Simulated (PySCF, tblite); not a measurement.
# H₄OF₃−, an ion with solvent molecules as drawn: NMR shifts, interaction energy, infrared bands, spin-spin couplings and core binding energies, part 4 of 4

tblite 0.8.0 and PySCF 2.14.0. Atoms count from 0, parts from 1. Earlier steps stand in the parts before.

### Step 8. Infrared spectrum: PBE0-D3(BJ)/def2-SVPD

The job: settings as JSON, then the geometry in Å.

```
{"job": {"kind": "irdft", "xc": "PBE0", "basis": "def2-SVPD", "disp": "d3bj", "grid": 2}, "charge": -1, "multiplicity": 1, "parts": [{"atoms": "0-1", "charge": -1, "multiplicity": 1}, {"atoms": "2-3", "charge": 0, "multiplicity": 1}, {"atoms": "4-5", "charge": 0, "multiplicity": 1}, {"atoms": "6-7", "charge": 0, "multiplicity": 1}]}
O      0.590645    -0.105440    -0.461447
H      0.275907    -0.189411     0.445378
F      2.162183    -2.241221     0.264970
H      1.240696    -0.831300    -0.484812
F      0.826873    -1.688940     2.114936
H      1.424056    -1.976047     1.356018
F      3.559284    -4.124981    -0.112891
H      2.973438    -3.341818     0.053168
```

Level: PBE0-D3(BJ)/def2-SVPD harmonic vibrations by differences of gradients, gas phase.

Output:

```text
coarse grid: 6824 points
cycle   1  E = -376.4625414795  dE = -3.045e-01  |g| = 9.970e-01  |ddm| = 2.128e+00
cycle   2  E = -376.2832755417  dE =  1.793e-01  |g| = 1.446e+00  |ddm| = 1.476e+00
cycle   3  E = -376.6362039980  dE = -3.529e-01  |g| = 4.749e-02  |ddm| = 8.375e-01
cycle   4  E = -376.6364119919  dE = -2.080e-04  |g| = 3.539e-02  |ddm| = 4.773e-02
cycle   5  E = -376.6366233720  dE = -2.114e-04  |g| = 4.766e-03  |ddm| = 2.181e-02
cycle   6  E = -376.6366269985  dE = -3.627e-06  |g| = 1.339e-03  |ddm| = 3.700e-03
final grid: 67512 points
cycle   7  E = -376.6836839058  dE = -4.099e-05  |g| = 5.020e-03  |ddm| = 4.702e-02
cycle   8  E = -376.6836781089  dE =  5.797e-06  |g| = 7.720e-03  |ddm| = 7.414e-03
cycle   9  E = -376.6836880736  dE = -9.965e-06  |g| = 3.571e-04  |ddm| = 4.219e-03
cycle  10  E = -376.6836880877  dE = -1.408e-08  |g| = 2.209e-04  |ddm| = 3.318e-04
cycle  11  E = -376.6836880959  dE = -8.180e-09  |g| = 4.220e-05  |ddm| = 1.460e-04
cycle  12  E = -376.6836880962  dE = -3.218e-10  |g| = 4.272e-06  |ddm| = 3.603e-05
converged SCF energy = -376.6836880962

mode    cm-1     km/mol
  1      36.9      1.36
  2      40.3      0.53
  3      61.6      1.31
  4     184.1     11.22
  5     321.1     32.54
  6     324.9     28.70
  7     381.6     66.25
  8     462.5    190.21
  9     679.4    117.48
 10    1086.6     21.25
 11    1092.8     90.41
 12    1119.2    114.82
 13    1203.1    220.75
 14    1691.8    178.24
 15    2436.8   3351.85
 16    2812.5   1289.70
 17    3683.3    358.33
 18    3893.3     81.05
```

Wall time 2.7 min (1 thread of Intel Xeon 6975P-C, shared host); peak memory 0.57 GiB.

The strongest bands and the atoms that carry them:

```tsv
cm⁻¹	km/mol	atoms
462	190.2	F2 63 %, F4 23 %
1203	220.8	H5 82 %, H7 14 %
1692	178.2	H3 51 %, H1 40 %
2437	3351.8	H5 78 %, H7 15 %
2812	1289.7	H7 78 %, H5 16 %
3683	358.3	H3 93 %
```

Strongest bands of the parts alone (cm⁻¹, km/mol): part 1: 3853 (60); part 2: 4139 (127); part 3: 4139 (127); part 4: 4139 (127).

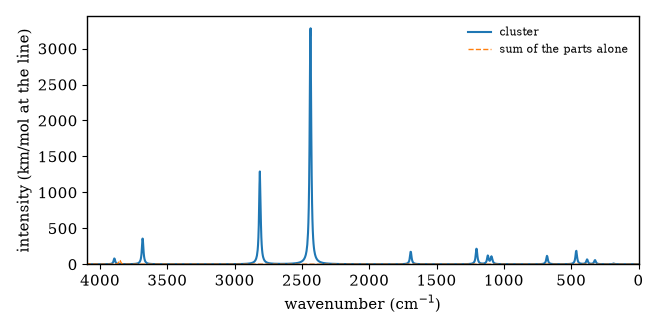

Infrared spectrum, unscaled, lines 14 cm⁻¹ wide, with the parts alone dashed.

On forming the cluster at 298.15 K and 1 atm (harmonic, kcal/mol): zero-point energy +7.49, all enthalpy terms beyond the electronic energy +4.51, −TΔS +24.17.

### Step 9. Spin-spin couplings: B3LYP/aug-pcJ-1

The job: settings as JSON, then the geometry in Å.

```
{"job": {"kind": "j", "xc": "B3LYP", "basis": "aug-pcJ-1"}, "charge": -1, "multiplicity": 1, "parts": [{"atoms": "0-1", "charge": -1, "multiplicity": 1}, {"atoms": "2-3", "charge": 0, "multiplicity": 1}, {"atoms": "4-5", "charge": 0, "multiplicity": 1}, {"atoms": "6-7", "charge": 0, "multiplicity": 1}]}
O      0.590645    -0.105440    -0.461447
H      0.275907    -0.189411     0.445378
F      2.162183    -2.241221     0.264970
H      1.240696    -0.831300    -0.484812
F      0.826873    -1.688940     2.114936
H      1.424056    -1.976047     1.356018
F      3.559284    -4.124981    -0.112891
H      2.973438    -3.341818     0.053168
```

Method: B3LYP/aug-pcJ-1 indirect spin-spin coupling, non-relativistic, gas phase.

Output:

```text
coarse grid: 6824 points
cycle   1  E = -377.1034176841  dE = -2.560e-01  |g| = 1.144e+00  |ddm| = 1.808e+00
cycle   2  E = -376.7681636545  dE =  3.353e-01  |g| = 1.880e+00  |ddm| = 1.900e+00
cycle   3  E = -377.3125462548  dE = -5.444e-01  |g| = 6.298e-02  |ddm| = 1.151e+00
cycle   4  E = -377.3126425621  dE = -9.631e-05  |g| = 6.223e-02  |ddm| = 7.896e-02
cycle   5  E = -377.3132236521  dE = -5.811e-04  |g| = 7.105e-03  |ddm| = 3.658e-02
cycle   6  E = -377.3132306021  dE = -6.950e-06  |g| = 2.068e-03  |ddm| = 5.277e-03
final grid: 67512 points
cycle   7  E = -377.3516455787  dE = -1.758e-04  |g| = 5.992e-03  |ddm| = 4.662e-02
cycle   8  E = -377.3516374280  dE =  8.151e-06  |g| = 9.493e-03  |ddm| = 8.532e-03
cycle   9  E = -377.3516496682  dE = -1.224e-05  |g| = 7.764e-04  |ddm| = 5.414e-03
cycle  10  E = -377.3516497439  dE = -7.569e-08  |g| = 3.193e-04  |ddm| = 6.032e-04
cycle  11  E = -377.3516497572  dE = -1.332e-08  |g| = 5.663e-05  |ddm| = 1.905e-04
cycle  12  E = -377.3516497577  dE = -4.351e-10  |g| = 9.000e-06  |ddm| = 3.296e-05
converged SCF energy = -377.3516497577

Indirect spin-spin couplings (Hz)
  i      j    bonds     total        FC       PSO       DSO        SD
  0 O    1 H    1    -75.436   -62.225   -12.382    -0.166    -0.665
  0 O    2 F   99     10.513     3.706     7.779    -0.009    -0.963
  0 O    3 H    1    -77.508   -67.863    -9.144    -0.191    -0.310
  0 O    4 F   99      7.876     4.672     3.379     0.027    -0.201
  1 H    2 F   99     -4.156    -3.183    -0.671     0.300    -0.601
  1 H    3 H    2    -12.130   -14.092     5.544    -4.709     1.127
  1 H    4 F   99     -4.121    -4.272    -1.958     2.187    -0.079
  1 H    6 F   99      0.159    -0.084     0.746    -0.654     0.152
  2 F    3 H   99    -35.383   -36.353    -4.212     3.821     1.361
  2 F    4 F   99     -1.131   161.689  -188.676    -0.020    25.875
  2 F    5 H   99    -69.299   -72.364    -1.815     5.636    -0.757
  2 F    6 F   99     14.104   163.473  -172.998    -0.068    23.698
  2 F    7 H   99    -73.868   -76.707    -2.881     5.539     0.181
  3 H    4 F   99     -0.845    -0.381    -0.741     0.636    -0.359
  3 H    6 F   99     -0.227    -0.885     0.360    -0.024     0.322
  3 H    7 H   99      0.322    -0.144    -0.211     0.602     0.076
  4 F    5 H    1    283.315   214.420    73.613     2.900    -7.618
  4 F    6 F   99     -0.839     0.689    -0.483    -0.530    -0.515
  4 F    7 H   99     -1.086    -1.181     0.256    -0.151    -0.011
  5 H    6 F   99     -1.194    -1.137     0.186    -0.133    -0.110
  6 F    7 H    1    327.573   247.599    84.740     2.357    -7.122

== part 1 alone, relaxed ==
coarse grid: 1712 points
cycle   1  E = -75.5560030829  dE =  4.919e-02  |g| = 1.057e+00  |ddm| = 8.512e-01
cycle   2  E = -71.9801115052  dE =  3.576e+00  |g| = 3.047e+00  |ddm| = 1.153e+01
cycle   3  E = -75.7601272738  dE = -3.780e+00  |g| = 3.472e-01  |ddm| = 1.152e+01
cycle   4  E = -75.7950609587  dE = -3.493e-02  |g| = 5.126e-02  |ddm| = 3.315e-01
cycle   5  E = -75.7955269698  dE = -4.660e-04  |g| = 1.714e-02  |ddm| = 4.045e-02
cycle   6  E = -75.7955805937  dE = -5.362e-05  |g| = 6.378e-03  |ddm| = 1.109e-02
cycle   7  E = -75.7955872953  dE = -6.702e-06  |g| = 2.719e-03  |ddm| = 2.359e-03
final grid: 16584 points
cycle   8  E = -75.8122249463  dE = -2.883e-05  |g| = 8.663e-03  |ddm| = 9.362e-03
cycle   9  E = -75.8121558684  dE =  6.908e-05  |g| = 2.090e-02  |ddm| = 1.479e-02
cycle  10  E = -75.8122377039  dE = -8.184e-05  |g| = 6.726e-04  |ddm| = 1.119e-02
cycle  11  E = -75.8122377947  dE = -9.080e-08  |g| = 4.466e-05  |ddm| = 3.976e-04
cycle  12  E = -75.8122377952  dE = -4.539e-10  |g| = 6.643e-06  |ddm| = 3.755e-05
converged SCF energy = -75.8122377952

Indirect spin-spin couplings (Hz)
  i      j    bonds     total        FC       PSO       DSO        SD
  0 O    1 H    1    -63.401   -37.010   -21.346    -0.072    -4.972

== part 2 alone, relaxed ==
coarse grid: 1712 points
cycle   1  E = -100.4084836937  dE = -3.965e-02  |g| = 4.900e-01  |ddm| = 7.059e-01
cycle   2  E = -100.3555098419  dE =  5.297e-02  |g| = 8.053e-01  |ddm| = 6.564e-01
cycle   3  E = -100.4469947523  dE = -9.148e-02  |g| = 2.370e-02  |ddm| = 3.850e-01
cycle   4  E = -100.4470809969  dE = -8.624e-05  |g| = 4.610e-03  |ddm| = 1.178e-02
cycle   5  E = -100.4470833920  dE = -2.395e-06  |g| = 3.741e-04  |ddm| = 1.371e-03
final grid: 16976 points
cycle   6  E = -100.4538264466  dE = -4.334e-05  |g| = 2.248e-03  |ddm| = 6.034e-03
cycle   7  E = -100.4538258647  dE =  5.819e-07  |g| = 2.994e-03  |ddm| = 2.111e-03
cycle   8  E = -100.4538270561  dE = -1.191e-06  |g| = 2.225e-04  |ddm| = 1.398e-03
cycle   9  E = -100.4538270621  dE = -5.959e-09  |g| = 1.484e-05  |ddm| = 7.648e-05
cycle  10  E = -100.4538270621  dE = -3.902e-11  |g| = 2.787e-06  |ddm| = 8.260e-06
converged SCF energy = -100.4538270621

Indirect spin-spin couplings (Hz)
  i      j    bonds     total        FC       PSO       DSO        SD
  0 F    1 H    1    436.525   237.555   198.302     0.144     0.523
```

It took 15 s on 1 thread of Intel Xeon 6975P-C, shared host; peak memory 0.73 GiB.

A choice of the couplings up to four bonds, sorted by the number of bonds; isotopes 19F, 1H, 17O:

```tsv
pair	bonds	J (Hz)	Fermi contact (Hz)
F6–H7	1	327.6	247.6
F4–H5	1	283.3	214.4
O0–H3	1	-77.5	-67.9
O0–H1	1	-75.4	-62.2
H1–H3	2	-12.1	-14.1
```

Quadrupole couplings from the field gradients of the same density:

```tsv
atom	isotope	eQq/h (MHz)	η
O0	17O	9.428	0.83
```

### Step 10. Core holes by ΔSCF: SCAN, X2C

The job: settings as JSON, then the geometry in Å.

```
{"job": {"kind": "xps", "holes": 3, "basis": "aug-pcX-2", "basis_other": "aug-pcseg-1"}, "charge": -1, "multiplicity": 1, "parts": [{"atoms": "0-1", "charge": -1, "multiplicity": 1}, {"atoms": "2-3", "charge": 0, "multiplicity": 1}, {"atoms": "4-5", "charge": 0, "multiplicity": 1}, {"atoms": "6-7", "charge": 0, "multiplicity": 1}]}
O      0.590645    -0.105440    -0.461447
H      0.275907    -0.189411     0.445378
F      2.162183    -2.241221     0.264970
H      1.240696    -0.831300    -0.484812
F      0.826873    -1.688940     2.114936
H      1.424056    -1.976047     1.356018
F      3.559284    -4.124981    -0.112891
H      2.973438    -3.341818     0.053168
```

Method: delta-SCF UKS SCAN, aug-pcX-2 on the ionised atom, aug-pcseg-1 elsewhere, spin-free X2C.

Output:

```text
ground state, core basis on atom 0 (O), 166 functions
  cycle   1  E = -377.30726275  |g| = 1.11e+00
  cycle   2  E = -376.86358111  |g| = 1.98e+00
  cycle   3  E = -377.51038986  |g| = 9.50e-02
  cycle   4  E = -377.51087826  |g| = 8.19e-02
  cycle   5  E = -377.51190713  |g| = 8.45e-03
  cycle   6  E = -377.51191266  |g| = 5.12e-03
  cycle   7  E = -377.51191463  |g| = 2.62e-03
  cycle   8  E = -377.51191657  |g| = 1.98e-04
  E(ground) = -377.49649506 Eh
hole in O 1s of atom 0
  cycle   1  E = -357.08116155  |g| = 2.21e+00
  cycle   2  E = -356.19947291  |g| = 2.33e+00
  cycle   3  E = -357.69395001  |g| = 7.22e-01
  cycle   4  E = -357.82065144  |g| = 4.01e-01
  cycle   5  E = -357.86593193  |g| = 5.94e-02
  cycle   6  E = -357.86661573  |g| = 3.71e-02
  cycle   7  E = -357.86701312  |g| = 1.22e-02
  cycle   8  E = -357.86706361  |g| = 3.72e-03
  cycle   9  E = -357.86706627  |g| = 2.34e-03
  cycle  10  E = -357.86706774  |g| = 4.27e-04
  E(ion) = -357.85365599 Eh   <S^2> = 0.7611   hole on atom = 1.000   binding energy = 534.509 eV
ground state, core basis on atom 2 (F), 166 functions
  cycle   1  E = -377.52376445  |g| = 1.46e-01
  cycle   2  E = -377.52023917  |g| = 1.80e-01
  cycle   3  E = -377.52451537  |g| = 5.77e-02
  cycle   4  E = -377.52494523  |g| = 1.62e-02
  cycle   5  E = -377.52498773  |g| = 4.40e-04
  cycle   6  E = -377.52498760  |g| = 3.02e-04
  E(ground) = -377.51510482 Eh
hole in F 1s of atom 2
  cycle   1  E = -351.42092820  |g| = 2.59e+00
  cycle   2  E = -351.43366480  |g| = 2.12e+00
  cycle   3  E = -352.27517932  |g| = 3.88e-01
  cycle   4  E = -352.28054458  |g| = 3.38e-01
  cycle   5  E = -352.31645690  |g| = 1.87e-02
  cycle   6  E = -352.31655290  |g| = 5.32e-03
  cycle   7  E = -352.31655405  |g| = 4.75e-03
  cycle   8  E = -352.31656133  |g| = 6.50e-04
  cycle   9  E = -352.31656068  |g| = 1.51e-04
  E(ion) = -352.31617060 Eh   <S^2> = 0.7568   hole on atom = 1.000   binding energy = 685.698 eV
ground state, core basis on atom 4 (F), 166 functions
  cycle   1  E = -377.52337261  |g| = 1.65e-01
  cycle   2  E = -377.51716462  |g| = 2.35e-01
  cycle   3  E = -377.52511869  |g| = 4.85e-02
  cycle   4  E = -377.52544648  |g| = 1.42e-02
  cycle   5  E = -377.52547800  |g| = 1.08e-03
  cycle   6  E = -377.52547783  |g| = 4.05e-04
  E(ground) = -377.51511107 Eh
hole in F 1s of atom 4
  cycle   1  E = -351.39818354  |g| = 2.58e+00
  cycle   2  E = -351.39295669  |g| = 2.11e+00
  cycle   3  E = -352.20787331  |g| = 4.67e-01
  cycle   4  E = -352.20711353  |g| = 4.52e-01
  cycle   5  E = -352.27143667  |g| = 3.89e-02
  cycle   6  E = -352.27154621  |g| = 3.40e-02
  cycle   7  E = -352.27193057  |g| = 2.92e-03
  cycle   8  E = -352.27193215  |g| = 1.62e-03
  cycle   9  E = -352.27193379  |g| = 9.04e-04
  cycle  10  E = -352.27193340  |g| = 1.90e-04
  E(ion) = -352.26965910 Eh   <S^2> = 0.7568   hole on atom = 1.000   binding energy = 686.964 eV

== part 1 alone, relaxed ==
ground state, core basis on atom 0 (O), 70 functions
  cycle   1  E = -75.58149799  |g| = 1.14e+00
  cycle   2  E = -70.66473165  |g| = 3.11e+00
  cycle   3  E = -75.79384045  |g| = 4.52e-01
  cycle   4  E = -75.85375473  |g| = 1.07e-01
  cycle   5  E = -75.85497544  |g| = 5.86e-02
  cycle   6  E = -75.85557677  |g| = 2.04e-02
  cycle   7  E = -75.85565047  |g| = 5.84e-03
  cycle   8  E = -75.85565772  |g| = 2.76e-04
  E(ground) = -75.85357791 Eh
hole in O 1s of atom 0
  cycle   1  E = -55.60476073  |g| = 2.23e+00
  cycle   2  E = -55.33713714  |g| = 2.16e+00
  cycle   3  E = -56.44068024  |g| = 2.66e-01
  cycle   4  E = -56.45339532  |g| = 3.87e-02
  cycle   5  E = -56.45379654  |g| = 8.70e-03
  cycle   6  E = -56.45382215  |g| = 2.48e-03
  cycle   7  E = -56.45382554  |g| = 8.18e-04
  cycle   8  E = -56.45382613  |g| = 2.47e-04
  E(ion) = -56.45378330 Eh   <S^2> = 0.7642   hole on atom = 1.000   binding energy = 527.895 eV

== part 2 alone, relaxed ==
ground state, core basis on atom 0 (F), 70 functions
  cycle   1  E = -100.50372249  |g| = 5.83e-01
  cycle   2  E = -100.40176825  |g| = 1.06e+00
  cycle   3  E = -100.55286092  |g| = 2.50e-02
  cycle   4  E = -100.55292538  |g| = 5.98e-03
  cycle   5  E = -100.55292967  |g| = 1.26e-03
  cycle   6  E = -100.55292936  |g| = 5.26e-05
  E(ground) = -100.54835680 Eh
hole in F 1s of atom 0
  cycle   1  E = -74.20077544  |g| = 2.56e+00
  cycle   2  E = -74.31232522  |g| = 1.99e+00
  cycle   3  E = -75.02974142  |g| = 2.11e-01
  cycle   4  E = -75.03641827  |g| = 1.35e-02
  cycle   5  E = -75.03644209  |g| = 5.34e-03
  cycle   6  E = -75.03644935  |g| = 7.60e-04
  cycle   7  E = -75.03644926  |g| = 1.49e-04
  E(ion) = -75.03884028 Eh   <S^2> = 0.7564   hole on atom = 1.000   binding energy = 694.149 eV
```

It took 12 s on 1 thread of Intel Xeon 6975P-C, shared host; peak memory 0.54 GiB.

The holes in one table. −ε is the ground-state orbital energy:

```tsv
hole	stands for	ΔSCF (eV)	−ε (eV)	⟨S²⟩
O1s on O0	O0	534.51	511.9	0.761
F1s on F2	F2	685.70	659.9	0.757
F1s on F4	F4	686.96	660.5	0.757
```

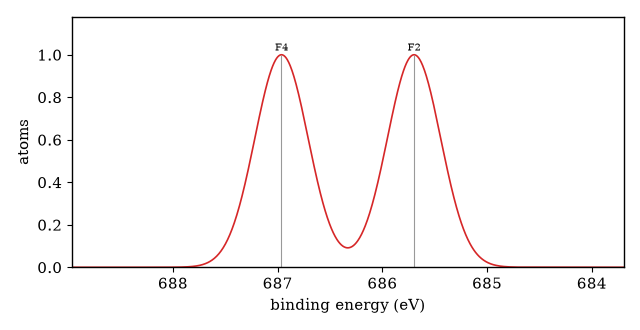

The F1s photoelectron lines, weighted by the number of atoms. Only 2 of the 3 F atoms are covered by sound results. Lines are broadened to a width of 0.60 eV (Gaussian).

### Step 11. Side by side

Energies in kcal/mol, with wall time:

```tsv
run	counterpoise	BSSE	electrostatic	Pauli	orbital	dispersion	correlation	time
wB97M-D3(BJ)/def2-TZVPD	-234.4	0.47	-148.3	178.1	-262.7	-1.90	–	61 s
PBE0-D3(BJ)/def2-TZVPD	-238.6	0.53	-149.4	174.9	-263.7	-0.94	–	14 s
MP2/def2-TZVPD	-223.7	3.65	-159.3	155.9	-257.0	–	33.00	4.3 s
```

### Step 12. What came out

This closing draws on all 4 parts.

| quantity | value |
| --- | --- |
| binding energy (GFN2-xTB) | -130.2 kcal/mol (rough: tight binding is poor for bare ions) |
| point group | C1 |
| rotational constants (main isotopes) | 6.48, 1.98, 1.52 GHz |
| shieldings of H, O, F (PBE0/aug-pcSseg-2) | H5 17.2, H7 18.3, H3 27.0, H1 30.4, O0 321.4, F2 348.2, F4 388.9, F6 400.5 ppm |
| interaction energy, counterpoise (wB97M-D3(BJ)/def2-TZVPD) | -234.4 kcal/mol |
| superposition error | 0.47 kcal/mol |
| binding energy (with deformation) | -108.5 kcal/mol |
| strongest single infrared mode (PBE0-D3(BJ)/def2-SVPD) | 2437 cm⁻¹ |
| largest coupling of the table (B3LYP/aug-pcJ-1) | 1J(F,H) F6–H7, 327.6 Hz |
| F1s binding energies, SCAN/aug-pcX-2 (standing for 2 of 3 atoms) | F4 686.96, F2 685.70 eV |
| O1s binding energies, SCAN/aug-pcX-2 | O0 534.51 eV |
| range of the interaction energy over the runs of this table | -238.6 to -223.7 kcal/mol |

In the structure that the search hands on, at its xTB geometry, the leading contact, judged by the atoms' radii, is O0···H3 (bond, 0.97 Å). Further contacts there: H5···F2 (hydrogen bond, 1.34 Å), H7···F2 (hydrogen bond, 1.37 Å). A later relaxation moves these distances. Relaxing lowered the energy by 0.038 eV in 7 steps; the close pair that moved most is O0–H3, from 0.960 to 0.975 Å. Shifts at one fixed geometry are not the observed spectrum, which averages over the motion. At PBE0/aug-pcSseg-2: The widest tensor belongs to F2: span 142 ppm, with a paramagnetic part of -151 ppm. At this geometry H3 has moved to O0 of another part (0.97 Å), so this energy is mostly that of cutting a chemical bond between strained fragments, not an intermolecular interaction. The parts are strongly deformed in the cluster, so the interaction energy holds bonds cut by the partition and is not to be read as the attraction of intact molecules. No mode is imaginary at PBE0-D3(BJ)/def2-SVPD; the softest lies at 37 cm⁻¹. Density functionals describe couplings to fluorine poorly, F–F couplings above all, so those rows are rough. F4 binds its F1s electron 1.27 eV more tightly than F2. Only 2 of the 3 F atoms are covered by sound results. The interaction energy runs from -238.6 (PBE0-D3(BJ)/def2-TZVPD) to -223.7 kcal/mol (MP2/def2-TZVPD).
